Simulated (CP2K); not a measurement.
# GaH2OF (SMILES [OH][GaH][F]) at PM6

Aim: the energy change on altering one bond length of GaH2OF at PM6, from 2 runs. 

The results are computed with CP2K 2026.2.

2 further runs of the same task are left out: 1 that didn't finish, 1 set aside as unsound or not needed.

## (1) The structure to begin with

GaH2OF has 5 atoms, charge 0, and is taken as a singlet. SMILES: `[OH][GaH][F]`. The shape is that of a PBE0-D4/def2-TZVP optimisation. This is one conformer, not always the lowest.

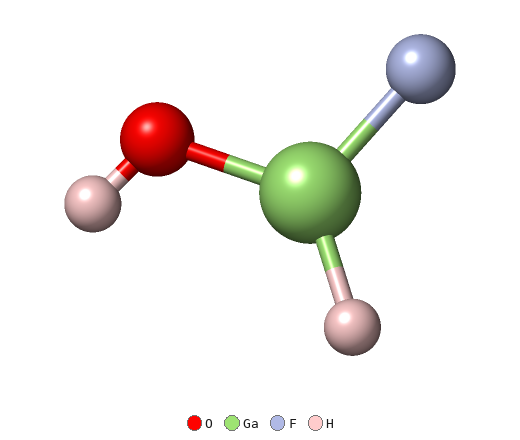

Viewed from a chosen angle; oxygen red, gallium green, fluorine light blue, hydrogen pink.

## (2) Energy and gradient at PM6

File molecule.xyz:

```xyz
5

O     -1.130400    -0.588700    -0.283800
Ga     0.383700     0.280500     0.015600
F      0.438300     1.777800    -0.881200
H     -1.210600    -1.420700     0.187200
H      1.569000    -0.122600     0.920900
```

File run.py:

```python
import numpy as np
from ase.io import read
from ase.calculators.cp2k import CP2K

atoms = read("molecule.xyz")
atoms.set_cell([18.8, 19.2, 17.8])
atoms.center()
cp2k_input = """
&FORCE_EVAL
  METHOD QUICKSTEP
  &DFT
    &QS
      METHOD PM6
      EPS_DEFAULT 1.0E-10
      &SE
        &COULOMB
          CUTOFF [angstrom] 50
          RC_RANGE [angstrom] 0
        &END COULOMB
        &EXCHANGE
          CUTOFF [angstrom] 50
          RC_RANGE [angstrom] 0
        &END EXCHANGE
      &END SE
    &END QS
    &POISSON
      PERIODIC NONE
      POISSON_SOLVER ANALYTIC
    &END POISSON
    ! self-consistent field
    &SCF
      SCF_GUESS ATOMIC
      EPS_SCF 1.0E-07
      MAX_SCF 80
      ADDED_MOS 2
      &DIAGONALIZATION
        ALGORITHM STANDARD
      &END DIAGONALIZATION
      &MIXING
        METHOD DIRECT_P_MIXING
        ALPHA 0.4
      &END MIXING
    &END SCF
    ! extra output
    &PRINT
      &MOMENTS
        PERIODIC F
        REFERENCE COM
        MAX_MOMENT 1
      &END MOMENTS
      &MO ON
        ENERGIES T
        OCCUPATION_NUMBERS T
        NDIGITS 6
        &EACH
          QS_SCF 0
        &END EACH
        ADD_LAST NUMERIC
      &END MO
      &HIRSHFELD OFF
      &END HIRSHFELD
    &END PRINT
  &END DFT
  ! structure
  &SUBSYS
  &END SUBSYS
&END FORCE_EVAL
"""
calc = CP2K(command="cp2k.psmp -s", label="gas", inp=cp2k_input, basis_set=None, basis_set_file=None, potential_file=None, pseudo_potential=None, xc=None, cutoff=None, max_scf=None, charge=None, uks=False,
            force_eval_method=None, print_level="LOW", poisson_solver=None, stress_tensor=False)
atoms.calc = calc
e = atoms.get_potential_energy()
f = atoms.get_forces()
print(f"energy = {e:.6f} eV")
print("forces (eV/angstrom):")
for s, v in zip(atoms.get_chemical_symbols(), f):
    print(f"{s:2s} {v[0]:10.5f} {v[1]:10.5f} {v[2]:10.5f}")
```

Launch:

```console
OMP_NUM_THREADS=1 python run.py
```

Log:

```text
energy = -850.384979 eV
forces (eV/angstrom):
O    -0.51197   -0.17561   -0.17438
Ga    2.14307    0.26780    1.01984
F    -0.19710   -0.00285   -0.10737
H    -0.35188   -0.36871    0.03356
H    -1.08212    0.27937   -0.77166
```

gas.out, shortened:

```text
CP2K| version string:                                       CP2K version 2026.2
[...]
 GLOBAL| Method name                                                        CP2K
[...]
 GLOBAL| Run type                                                   ENERGY_FORCE
[...]
 *** WARNING in qs_kind_types.F:2264 :: Information provided in the input ***
 *** file regarding BASIS for KIND <O> will be ignored!                   ***
 *** WARNING in qs_kind_types.F:2264 :: Information provided in the input ***
 *** file regarding BASIS for KIND <Ga> will be ignored!                  ***
 *** WARNING in qs_kind_types.F:2264 :: Information provided in the input ***
 *** file regarding BASIS for KIND <F> will be ignored!                   ***
 *** WARNING in qs_kind_types.F:2264 :: Information provided in the input ***
 *** file regarding BASIS for KIND <H> will be ignored!                   ***
[...]
                             - Atoms:                                          5
[...]
                             - Spherical basis functions:                     14
[...]
 Number of electrons:                                                         18
[...]
     1 P_Mix/Diag. 0.40E+00    0.0     0.78969735       -28.1736848714 -2.82E+01
[...]
    23 DIIS/Diag.  0.72E-07    0.0     0.00000003       -31.2510743032 -5.33E-14
  *** SCF run converged in    23 steps ***
  Core-core repulsion energy [eV]:                            655.95171757518335
  Core Hamiltonian energy [eV]:                             -1432.34264182906691
  Two-electron integral energy [eV]:                         -147.98810907907290
  Electronic energy [eV]:                                   -1506.33669636860327
  Total energy [eV]:                                         -850.38497879341992
  Atomic reference energy [eV]:                               845.72193129665129
  Heat of formation [kcal/mol]:                              -107.53243836142495
[...]
 SE_DIPOLE| Moment [Debye]         -1.64490165       2.81349943      -2.65220286
 SE_DIPOLE| Derivative [a.u.]       0.00000000       0.00000000       0.00000000
 ENERGY| Total FORCE_EVAL ( QS ) energy [hartree]            -31.251074303173645
[...]
```

Run time: 2.2 s. Hardware: 1 thread of Intel Xeon Platinum 8375C at 2.90GHz (Ice Lake), shared host; peak memory 0.19 GiB.

## (3) The distorted shape at the same level

File molecule.xyz:

```xyz
5

O     -1.114361    -0.422309    -0.377995
Ga     0.399739     0.446891    -0.078595
F      0.454339     1.944191    -0.975395
H     -1.210600    -1.420700     0.187200
H      1.585039     0.043791     0.826705
```

File run.py:

```python
import numpy as np
from ase.io import read
from ase.calculators.cp2k import CP2K

atoms = read("molecule.xyz")
atoms.set_cell([18.8, 19.4, 17.8])
atoms.center()
cp2k_input = """
&FORCE_EVAL
 METHOD Quickstep
 &DFT
  CHARGE 0
  MULTIPLICITY 1
  &QS
   METHOD PM6
   EPS_DEFAULT 1.0E-10
   &SE
    &COULOMB
     CUTOFF [angstrom] 50
     RC_RANGE [angstrom] 0
    &END COULOMB
    &EXCHANGE
     CUTOFF [angstrom] 50
     RC_RANGE [angstrom] 0
    &END EXCHANGE
   &END SE
  &END QS
  &POISSON
   PERIODIC NONE
   POISSON_SOLVER ANALYTIC
  &END POISSON
  &SCF
   SCF_GUESS ATOMIC
   EPS_SCF 1.0E-07
   MAX_SCF 80
   ADDED_MOS 2
   &DIAGONALIZATION
    ALGORITHM STANDARD
   &END DIAGONALIZATION
   &MIXING
    METHOD DIRECT_P_MIXING
    ALPHA 0.4
   &END MIXING
  &END SCF
  &PRINT
   &MOMENTS
    PERIODIC F
    REFERENCE COM
    MAX_MOMENT 1
   &END MOMENTS
   &MO ON
    ENERGIES T
    OCCUPATION_NUMBERS T
    NDIGITS 6
    &EACH
     QS_SCF 0
    &END EACH
    ADD_LAST NUMERIC
   &END MO
   &HIRSHFELD OFF
   &END HIRSHFELD
  &END PRINT
 &END DFT
 &SUBSYS
 &END SUBSYS
&END FORCE_EVAL
"""
calculator = CP2K(command="cp2k.psmp -s", label="gas", inp=cp2k_input, basis_set=None, basis_set_file=None, potential_file=None, pseudo_potential=None, xc=None, cutoff=None, max_scf=None, charge=None, uks=False,
            force_eval_method=None, print_level="LOW", poisson_solver=None, stress_tensor=False)
atoms.calc = calculator
print("E / eV:", round(atoms.get_potential_energy(), 6))
forces = atoms.get_forces()
print(np.array2string(forces, precision=5, suppress_small=True))
print("largest force / (eV/A): %.4f" % np.linalg.norm(forces, axis=1).max())
```

Launch:

```console
OMP_NUM_THREADS=1 python run.py
```

Log:

```text
E / eV: -850.07828
[[-1.02212 -3.14281  1.38135]
 [ 1.90688 -0.16891  1.15964]
 [-0.19058  0.02982 -0.12398]
 [ 0.36577  2.96997 -1.63745]
 [-1.05995  0.31193 -0.77955]]
largest force / (eV/A): 3.5819
```

gas.out, shortened:

```text
CP2K| version string:                                       CP2K version 2026.2
[...]
 GLOBAL| Method name                                                        CP2K
[...]
 GLOBAL| Run type                                                   ENERGY_FORCE
[...]
 *** WARNING in qs_kind_types.F:2264 :: Information provided in the input ***
 *** file regarding BASIS for KIND <O> will be ignored!                   ***
 *** WARNING in qs_kind_types.F:2264 :: Information provided in the input ***
 *** file regarding BASIS for KIND <Ga> will be ignored!                  ***
 *** WARNING in qs_kind_types.F:2264 :: Information provided in the input ***
 *** file regarding BASIS for KIND <F> will be ignored!                   ***
 *** WARNING in qs_kind_types.F:2264 :: Information provided in the input ***
 *** file regarding BASIS for KIND <H> will be ignored!                   ***
[...]
                             - Atoms:                                          5
[...]
                             - Spherical basis functions:                     14
[...]
 Number of electrons:                                                         18
[...]
     1 P_Mix/Diag. 0.40E+00    0.0     0.78956746       -28.2952593439 -2.83E+01
[...]
    22 DIIS/Diag.  0.53E-07    0.0     0.00000009       -31.2398033231  2.49E-14
  *** SCF run converged in    22 steps ***
  Core-core repulsion energy [eV]:                            646.03142939023962
  Core Hamiltonian energy [eV]:                             -1429.95453728878601
  Two-electron integral energy [eV]:                         -132.31034385708588
  Electronic energy [eV]:                                   -1496.10970921732905
  Total energy [eV]:                                         -850.07827982708955
  Atomic reference energy [eV]:                               845.72193129665129
  Heat of formation [kcal/mol]:                              -100.45979161800375
[...]
 SE_DIPOLE| Moment [Debye]         -1.35596860       3.30109818      -2.79436122
 SE_DIPOLE| Derivative [a.u.]       0.00000000       0.00000000       0.00000000
 ENERGY| Total FORCE_EVAL ( QS ) energy [hartree]            -31.239803323059334
[...]
```

Run time: 2 s. Hardware: 1 thread of Intel Xeon Platinum 8375C at 2.90GHz (Ice Lake), shared host; peak memory 0.18 GiB.

## (4) What came out

Level: PM6.

```
                                                         quantity            value
                                        first shape: total energy     -31.25107 Eh
                                       first shape: dipole moment           4.20 D
                                         first shape: HOMO energy        -12.52 eV
                                         first shape: LUMO energy         -0.39 eV
                                       first shape: HOMO–LUMO gap         12.13 eV
                                   first shape: heat of formation  -107.5 kcal/mol
                                    distorted shape: total energy     -31.23980 Eh
                                   distorted shape: dipole moment           4.53 D
                                     distorted shape: HOMO energy        -12.28 eV
                                     distorted shape: LUMO energy         -0.26 eV
                                   distorted shape: HOMO–LUMO gap         12.02 eV
                               distorted shape: heat of formation  -100.5 kcal/mol
energy change with the O1–H4 bond stretched from 0.959 to 1.151 Å         0.307 eV
```

With the O1–H4 bond stretched from 0.959 to 1.151 Å the energy rises by 0.31 eV (29.6 kJ/mol). The first shape isn't relaxed at this level, so the change isn't measured from a minimum.
